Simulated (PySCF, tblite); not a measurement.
# C5H13GeNSe: geometry, infrared bands and NMR shifts

Aim: predict the infrared bands and NMR shifts of C5H13GeNSe (`[NH2][Ge@@H]1[CH2]CCC[C@@H]1[SeH]`).

The runs use tblite 0.8.0 and PySCF 2.14.0, with density-fitted response routines of our own; the level of theory stands in each step. All values are computed, except where a source is named. Atoms count from 0, in the outputs and in this text.

## 1. The starting structure

21 atoms, charge 0, multiplicity 1; geometry from: force field or distance geometry start.

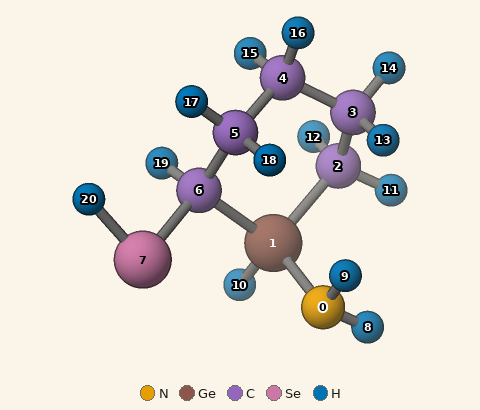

The starting geometry (nitrogen amber, germanium brown, carbon purple, selenium pink, hydrogen blue), atoms numbered; sticks join atoms by distance.

## 2. Optimising the geometry with GFN2-xTB

What the job is given:

```
{"job": {"kind": "relax", "xc": "GFN2-xTB", "basis": "xTB"}, "charge": 0, "multiplicity": 1}
N      1.007700     2.308800     0.707200
Ge     0.363800     1.308800    -0.739000
C     -1.501900     0.886900    -0.465000
C     -1.666400    -0.175700     0.603300
C     -0.899800    -1.479100     0.287400
C      0.624500    -1.312800     0.382400
C      1.209500    -0.445000    -0.745300
Se     3.140300    -0.237000    -0.520200
H      0.408600     3.164900     0.758800
H      0.801300     1.758900     1.577700
H      0.602400     2.056000    -2.063900
H     -2.053100     1.809800    -0.163600
H     -1.941500     0.527100    -1.417200
H     -1.324200     0.216700     1.590000
H     -2.749100    -0.417700     0.709900
H     -1.180000    -1.838800    -0.721500
H     -1.210100    -2.255000     1.009900
H      1.092700    -2.325800     0.329900
H      0.893500    -0.874400     1.379800
H      1.015300    -0.927600    -1.716600
H      3.357500    -1.732000    -0.784400
```

Started as:

```bash
$ OMP_NUM_THREADS=1 python probes_run.py task.json out
```

This one command runs all jobs of the session in turn.

Standard output:

```text
step      E/eV     max force
  0    -689.30311    1.311
  1    -689.44390    0.845
  2    -689.49831    0.474
  3    -689.51425    0.310
  4    -689.52693    0.333
  5    -689.53873    0.357
  6    -689.55454    0.458
  7    -689.56851    0.415
  8    -689.57978    0.267
  9    -689.58594    0.156
 10    -689.58967    0.134
 11    -689.59240    0.112
 12    -689.59470    0.099
 13    -689.59699    0.149
 14    -689.59943    0.166
 15    -689.60178    0.122
 16    -689.60383    0.096
 17    -689.60564    0.106
 18    -689.60735    0.126
 19    -689.60912    0.108
 20    -689.61086    0.102
 21    -689.61239    0.081
 22    -689.61377    0.087
 23    -689.61515    0.123
 24    -689.61639    0.115
 25    -689.61736    0.064
 26    -689.61813    0.063
 27    -689.61886    0.069
 28    -689.61961    0.083
 29    -689.62025    0.059
 30    -689.62069    0.041
 31    -689.62103    0.043
 32    -689.62137    0.057
 33    -689.62173    0.054
 34    -689.62203    0.033
 35    -689.62226    0.029
 36    -689.62245    0.038
 37    -689.62265    0.046
 38    -689.62286    0.039
 39    -689.62306    0.036
 40    -689.62324    0.029
 41    -689.62341    0.033
 42    -689.62359    0.036
 43    -689.62378    0.031
 44    -689.62400    0.034
 45    -689.62422    0.033
 46    -689.62442    0.032
 47    -689.62460    0.030
 48    -689.62478    0.032
 49    -689.62495    0.030
 50    -689.62507    0.024
 51    -689.62516    0.017
 52    -689.62522    0.018
 53    -689.62530    0.026
 54    -689.62539    0.032
 55    -689.62552    0.026
 56    -689.62564    0.030
 57    -689.62578    0.030
 58    -689.62591    0.030
 59    -689.62606    0.032
 60    -689.62620    0.021
 61    -689.62630    0.022
 62    -689.62638    0.022
 63    -689.62645    0.020
 64    -689.62652    0.018
 65    -689.62659    0.020
 66    -689.62667    0.023
 67    -689.62675    0.025
 68    -689.62686    0.026
 69    -689.62699    0.025
 70    -689.62709    0.021
 71    -689.62716    0.017
 72    -689.62721    0.017
 73    -689.62727    0.020
 74    -689.62733    0.019
 75    -689.62739    0.016
 76    -689.62744    0.018
 77    -689.62748    0.017
 78    -689.62752    0.016
 79    -689.62757    0.017
 80    -689.62761    0.019
 81    -689.62764    0.014
 82    -689.62767    0.010
 83    -689.62770    0.011
 84    -689.62772    0.017
 85    -689.62776    0.022
 86    -689.62779    0.017
 87    -689.62782    0.015
 88    -689.62785    0.019
 89    -689.62789    0.021
 90    -689.62793    0.019
 91    -689.62797    0.016
 92    -689.62800    0.012
 93    -689.62803    0.013
 94    -689.62806    0.014
 95    -689.62809    0.012
 96    -689.62812    0.010
 97    -689.62814    0.011
 98    -689.62816    0.009
```

Hardware: 1 thread of Arm Neoverse V2, shared host.

Relaxation path: (not every step is listed)

```csv
step,energy from step 0 (eV),largest force (eV/Å)
0,0.0000,1.3115
1,-0.1408,0.8448
2,-0.1952,0.4744
3,-0.2111,0.3104
4,-0.2238,0.3332
5,-0.2356,0.3566
6,-0.2514,0.4580
7,-0.2654,0.4146
8,-0.2767,0.2667
16,-0.3007,0.0957
24,-0.3133,0.1150
32,-0.3183,0.0565
40,-0.3201,0.0289
48,-0.3217,0.0320
56,-0.3225,0.0296
64,-0.3234,0.0175
72,-0.3241,0.0168
80,-0.3245,0.0191
88,-0.3247,0.0193
93,-0.3249,0.0125
94,-0.3250,0.0136
95,-0.3250,0.0124
96,-0.3250,0.0105
97,-0.3250,0.0106
98,-0.3251,0.0095
```

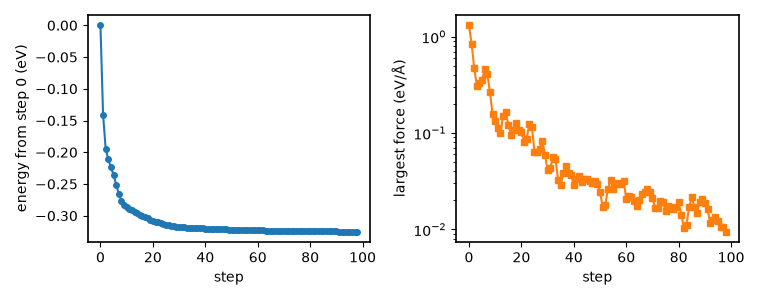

Energy and largest force along the relaxation.

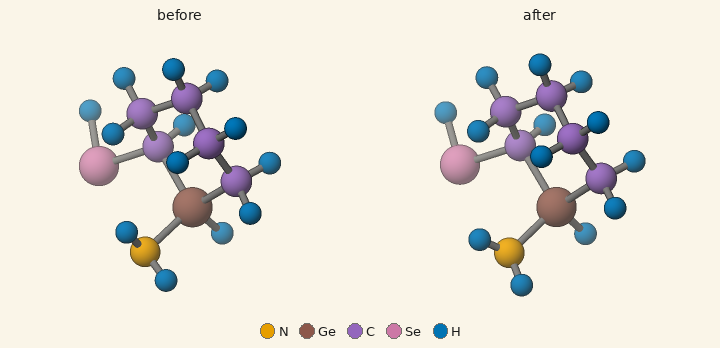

Before and after, at one scale.

Distances of close pairs at the start and the end, largest changes first:

```csv
bond,before (Å),after (Å),change (Å)
Se7–H20,1.534,1.459,-0.075
Ge1–C2,1.932,1.998,+0.066
N0–Ge1,1.872,1.814,-0.059
Ge1–C6,1.947,1.994,+0.047
N0–H9,1.050,1.010,-0.040
N0–H8,1.046,1.009,-0.037
C5–H18,1.122,1.094,-0.028
Ge1–H10,1.540,1.513,-0.027
```

The next job starts from the end point, and lists it.

## 3. Vibrational analysis with GFN2-xTB

What the job is given:

```
{"job": {"kind": "ir", "xc": "GFN2-xTB", "basis": "xTB"}, "charge": 0, "multiplicity": 1}
N      1.080480     2.365516     0.563724
Ge     0.294577     1.346852    -0.714485
C     -1.621778     0.857155    -0.431799
C     -1.732180    -0.260077     0.600518
C     -0.926934    -1.502994     0.221457
C      0.584157    -1.326983     0.381871
C      1.180708    -0.439711    -0.699110
Se     3.131926    -0.244135    -0.456100
H      0.692540     3.281488     0.735088
H      1.271792     1.925401     1.452559
H      0.528927     2.111275    -1.999119
H     -2.204034     1.720583    -0.107745
H     -2.048780     0.523743    -1.377197
H     -1.385710     0.103098     1.572910
H     -2.783856    -0.539792     0.714141
H     -1.151588    -1.778609    -0.812504
H     -1.242363    -2.331412     0.861006
H      1.065819    -2.311547     0.349006
H      0.794952    -0.899571     1.366786
H      1.054900    -0.909052    -1.678546
H      3.407526    -1.674284    -0.542933
```

Standard output:

```text
mode    cm-1     km/mol
  1      52.8      0.70
  2      94.7      0.32
  3     116.7     30.81
  4     125.9      5.93
  5     155.7      7.03
  6     165.9      3.86
  7     181.0      7.14
  8     220.3      7.58
  9     287.4      5.74
 10     298.3      7.08
 11     349.1      7.03
 12     455.1      5.67
 13     491.5    145.86
 14     504.8     49.26
 15     534.1     34.13
 16     599.7     81.76
 17     645.8     88.86
 18     648.8     12.46
 19     678.0    144.92
 20     729.1      9.26
 21     743.8     51.10
 22     789.0    136.51
 23     856.3      2.49
 24     891.6      2.43
 25     925.7      6.59
 26     986.9      9.42
 27    1009.9      6.66
 28    1059.3      0.93
 29    1094.6      1.97
 30    1097.4      6.23
 31    1126.8      4.72
 32    1171.2      9.40
 33    1206.9      7.69
 34    1239.3      2.40
 35    1266.3      3.30
 36    1279.8      2.21
 37    1336.2      0.61
 38    1347.7      3.42
 39    1355.3      2.38
 40    1463.6      0.98
 41    1484.1      6.05
 42    1485.1     23.42
 43    1489.8     13.00
 44    1500.4      3.48
 45    1915.9    386.01
 46    1951.1    558.42
 47    2909.0     25.44
 48    2915.6     52.63
 49    2935.6     40.95
 50    2948.7     15.12
 51    2951.2     19.05
 52    2959.5     54.59
 53    2967.3    114.87
 54    2972.0     60.98
 55    2982.9     46.16
 56    3426.1      2.04
 57    3454.0      2.22
```

Hardware: 1 thread of Arm Neoverse V2, shared host.

Which atoms move in the most intense modes:

```csv
cm⁻¹,km/mol,atoms
492,145.9,"N0 32 %, H8 22 %, H9 18 %, C6 12 %"
600,81.8,"H10 70 %, C6 11 %"
646,88.9,"N0 33 %, H10 22 %, H9 17 %, Ge1 16 %"
678,144.9,"H10 46 %, N0 18 %, H8 17 %"
789,136.5,"H9 28 %, H8 27 %, H10 22 %, N0 11 %"
1916,386.0,H10 97 %
1951,558.4,H20 97 %
2967,114.9,"H11 54 %, H15 10 %"
```

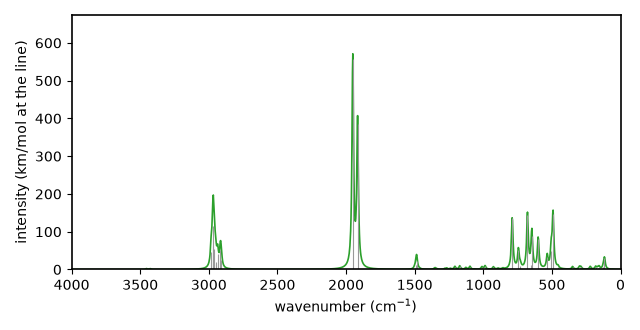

The infrared spectrum from these modes, unscaled. Lines are broadened to a width of 14 cm⁻¹ (Lorentzian).

## 4. Shielding tensors: PBE0/pcSseg-1

Same as in step 3 but for these lines:

```diff
@@ -1,2 +1,2 @@
-{"job": {"kind": "ir", "xc": "GFN2-xTB", "basis": "xTB"}, "charge": 0, "multiplicity": 1}
+{"job": {"kind": "nmr", "xc": "PBE0", "basis": "pcSseg-1"}, "charge": 0, "multiplicity": 1}
 N      1.080480     2.365516     0.563724
```

Level: GIAO PBE0/pcSseg-1 NMR shielding, non-relativistic, gas phase.

Standard output:

```text
coarse grid: 77904 points
cycle   1  E = -4730.2086727018  dE = -9.025e-01  |g| = 1.180e+00  |ddm| = 4.304e+00
cycle   2  E = -4730.1504029911  dE =  5.827e-02  |g| = 1.154e+00  |ddm| = 1.265e+00
cycle   3  E = -4730.3189042577  dE = -1.685e-01  |g| = 2.031e-01  |ddm| = 8.765e-01
cycle   4  E = -4730.3262821867  dE = -7.378e-03  |g| = 5.881e-02  |ddm| = 1.988e-01
cycle   5  E = -4730.3269118234  dE = -6.296e-04  |g| = 1.551e-02  |ddm| = 5.904e-02
cycle   6  E = -4730.3269571317  dE = -4.531e-05  |g| = 2.614e-03  |ddm| = 1.547e-02
cycle   7  E = -4730.3269584706  dE = -1.339e-06  |g| = 1.161e-03  |ddm| = 3.364e-03
final grid: 162984 points
cycle   8  E = -4730.3269431232  dE =  1.847e-07  |g| = 1.686e-03  |ddm| = 4.566e-03
cycle   9  E = -4730.3269420394  dE =  1.084e-06  |g| = 2.648e-03  |ddm| = 4.101e-03
cycle  10  E = -4730.3269438276  dE = -1.788e-06  |g| = 1.885e-04  |ddm| = 2.545e-03
cycle  11  E = -4730.3269438341  dE = -6.506e-09  |g| = 2.267e-05  |ddm| = 1.722e-04
cycle  12  E = -4730.3269438342  dE = -1.328e-10  |g| = 7.332e-06  |ddm| = 3.475e-05
converged SCF energy = -4730.3269438342

GIAO shielding tensors (ppm)
atom      isotropic    diamagn.    paramagn.     s11        s22        s33       span
  0 N      268.552     318.657     -50.105    236.679    264.464    304.515     67.836
  1 Ge    1356.465    2753.488   -1397.023   1225.018   1370.764   1473.615    248.597
  2 C      162.610     251.272     -88.661    156.521    162.851    168.458     11.937
  3 C      158.388     246.689     -88.301    147.487    157.203    170.475     22.988
  4 C      152.272     247.503     -95.231    147.674    152.752    156.389      8.716
  5 C      140.095     247.234    -107.139    124.256    128.843    167.186     42.930
  6 C      155.448     248.494     -93.045    134.196    156.979    175.170     40.973
  7 Se    1705.917    2997.078   -1291.161   1278.202   1556.349   2283.200   1004.998
  8 H       32.117      30.079       2.038     23.337     26.619     46.396     23.059
  9 H       31.440      32.493      -1.053     23.012     29.162     42.146     19.134
 10 H       26.903      28.465      -1.561     20.134     21.417     39.159     19.025
 11 H       30.581      30.389       0.192     25.563     28.192     37.987     12.423
 12 H       30.844      31.209      -0.365     26.812     28.356     37.365     10.553
 13 H       30.278      31.405      -1.127     27.402     28.351     35.080      7.678
 14 H       29.617      29.453       0.164     23.461     27.761     37.629     14.168
 15 H       30.634      31.497      -0.863     27.118     29.080     35.704      8.586
 16 H       29.845      30.171      -0.326     23.942     28.307     37.288     13.346
 17 H       29.556      31.757      -2.201     22.988     30.846     34.835     11.847
 18 H       29.786      31.730      -1.944     26.978     29.605     32.776      5.797
 19 H       28.913      31.885      -2.972     22.228     29.997     34.513     12.285
 20 H       29.713      30.085      -0.372     20.496     26.355     42.288     21.791
```

Wall time 81 s (1 thread of Arm Neoverse V2, shared host); peak memory 1.1 GiB.

Shifts follow as δ = σ(reference) − σ, with reference shieldings (ppm) from runs at the same level and on the same kind of geometry: 1H TMS 31.72, 13C TMS 186.9, 15N NH3 267.7, 77Se Me2Se 1758, 73Ge GeMe4 1331. The references are single molecules in the gas phase, so shifts against H2O, NH3, PH3, H3PO4 or CFCl3 are not on the usual liquid scales and can be off by tens of ppm. Atoms listed in one row are averaged.

```csv
atoms,environment,σ (ppm),δ (ppm)
C5,sp3 CH2 in a ring,140.1,46.8
C4,sp3 CH2 in a ring,152.3,34.7
C6,sp3 CH bonded to Ge and Se,155.4,31.5
C3,sp3 CH2 in a ring,158.4,28.5
C2,sp3 CH2 bonded to Ge,162.6,24.3
H10,"hydrogen on a germanium bonded to 2 C, N, in a 6-membered ring",26.90,4.81
H19,hydrogen on an sp3 CH bonded to Ge and Se,28.91,2.80
H17,hydrogen on an sp3 CH2 in a ring,29.56,2.16
H14,hydrogen on an sp3 CH2 in a ring,29.62,2.10
H20,hydrogen on a selenium bonded to C,29.71,2.00
H18,hydrogen on an sp3 CH2 in a ring,29.79,1.93
H16,hydrogen on an sp3 CH2 in a ring,29.85,1.87
H13,hydrogen on an sp3 CH2 in a ring,30.28,1.44
H11,hydrogen on an sp3 CH2 bonded to Ge,30.58,1.14
H15,hydrogen on an sp3 CH2 in a ring,30.63,1.08
H12,hydrogen on an sp3 CH2 bonded to Ge,30.84,0.87
"H8, H9",hydrogen on a nitrogen bonded to Ge,31.78,-0.06
N0,"nitrogen bonded to Ge, 2 H",268.6,-0.8
Ge1,"germanium bonded to 2 C, N, H, in a 6-membered ring",1356,-26
Se7,"selenium bonded to C, H",1706,52
```

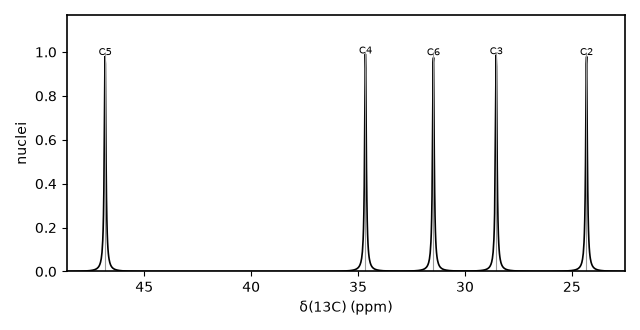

13C lines at the computed shifts, without couplings. Lines are broadened to a width of 0.09 ppm (Lorentzian).

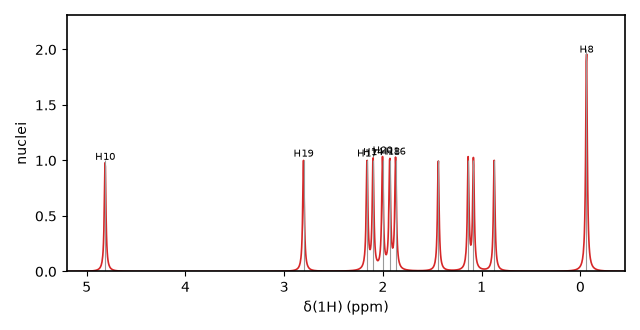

1H lines at the computed shifts, without couplings. Lines are broadened to a width of 0.02 ppm (Lorentzian).

Charges from the same density, by scheme (e):

```csv
atoms,Mulliken,IAO,Hirshfeld,ESP fit
N0,-0.67,-0.80,-0.33,-0.84
Ge1,0.86,0.88,0.40,0.80
C2,-0.48,-0.52,-0.16,-0.62
C3,-0.22,-0.25,-0.07,0.13
C4,-0.21,-0.26,-0.07,-0.05
C5,-0.14,-0.25,-0.08,0.01
C6,-0.63,-0.45,-0.12,-0.73
Se7,-0.09,-0.01,-0.02,-0.21
```

Mulliken charges:

N0 -0.67; Ge1 0.86; C2 -0.48; C3 -0.22; C4 -0.21; C5 -0.14; C6 -0.63; Se7 -0.09; H8 0.18; H9 0.18; H10 -0.01; H11 0.13; H12 0.13; H13 0.11; H14 0.12; H15 0.11; H16 0.12; H17 0.12; H18 0.12; H19 0.16; H20 0.10

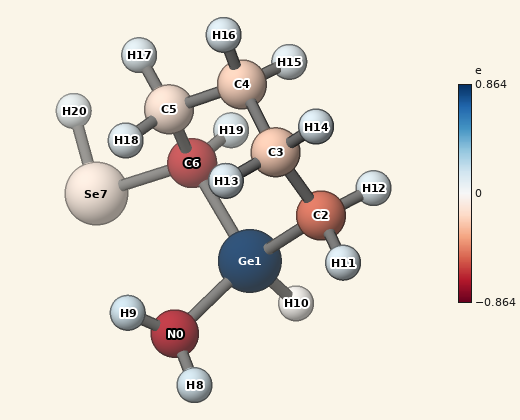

Mulliken charges, as colours on the atoms.

Mayer bond orders: N0–Ge1 0.96, Ge1–C2 0.90, C2–C3 1.02, C3–C4 1.03, C4–C5 1.03, C5–C6 0.94, C6–Se7 1.03, C6–Ge1 0.82.

Ring of atoms Ge1, C2, C3, C4, C5, C6: NICS(0) -1.7, NICS(1) -1.8, NICS(1)zz 5.1 ppm (means of both faces).

The fields below are evaluated on a grid from the run's orbitals.

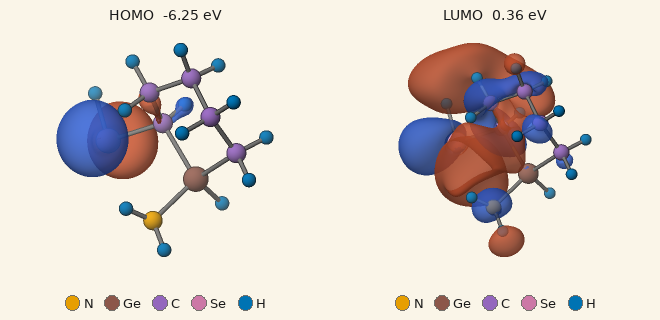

PBE0/pcSseg-1 orbitals near the gap, drawn at the value that encloses 70 % of each; the two colours are the two signs.

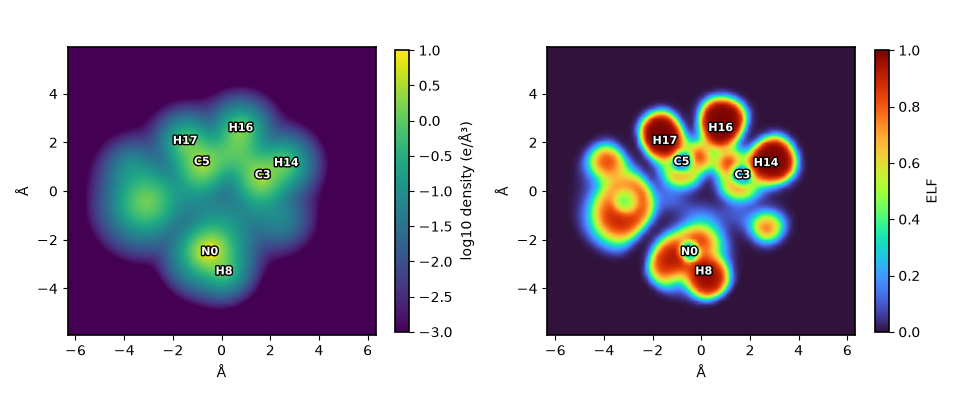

Density (left) and ELF (right) in a plane through or near 7 of the atoms.

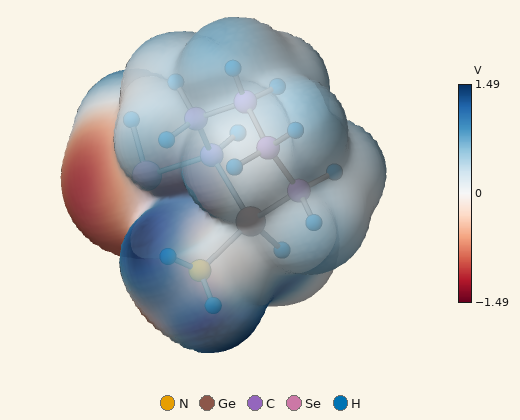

The potential that a unit positive charge feels on the 0.002 e/bohr³ surface, from -1.49 V near N0 to 1.31 V near H8.

## 5. What came out

| quantity | value |
| --- | --- |
| strongest single infrared mode (GFN2-xTB) | 1951 cm⁻¹, 558 km/mol |
| zero-point energy (GFN2-xTB) | 104.1 kcal/mol |
| 13C shifts against TMS (PBE0/pcSseg-1) | 46.8, 34.7, 31.5, 28.5, 24.3 ppm |
| 1H shifts against TMS (PBE0/pcSseg-1, means over atoms taken as alike) | 4.81, 2.80, 2.16, 2.10, 2.00, 1.93, 1.87, 1.44, 1.14, 1.08, 0.87, -0.06 ppm |
| 15N shifts against NH3 (PBE0/pcSseg-1) | -0.8 ppm |
| 73Ge shifts against GeMe4 (PBE0/pcSseg-1) | -26 ppm |
| 77Se shifts against Me2Se (PBE0/pcSseg-1) | 52 ppm |
| surface potential, least and greatest | -1.49 V and 1.31 V |

In words: The optimisation took 98 steps and gained 0.325 eV; among the close pairs (by a distance rule), Se7–H20 changed most, from 1.534 to 1.459 Å. No mode is imaginary among the 57: a minimum at this level. The strongest single mode, at 1951 cm⁻¹, moves mainly H20. GFN2-xTB is a fitted tight-binding method: band positions and strengths are rough. Its intensities can rank the bands wrongly. At PBE0/pcSseg-1: Shielding is most anisotropic at Se7 (span 1005 ppm, paramagnetic term -1291 ppm). Spin-orbit coupling is left out, which matters for shieldings and couplings at and beside the heavy atoms.
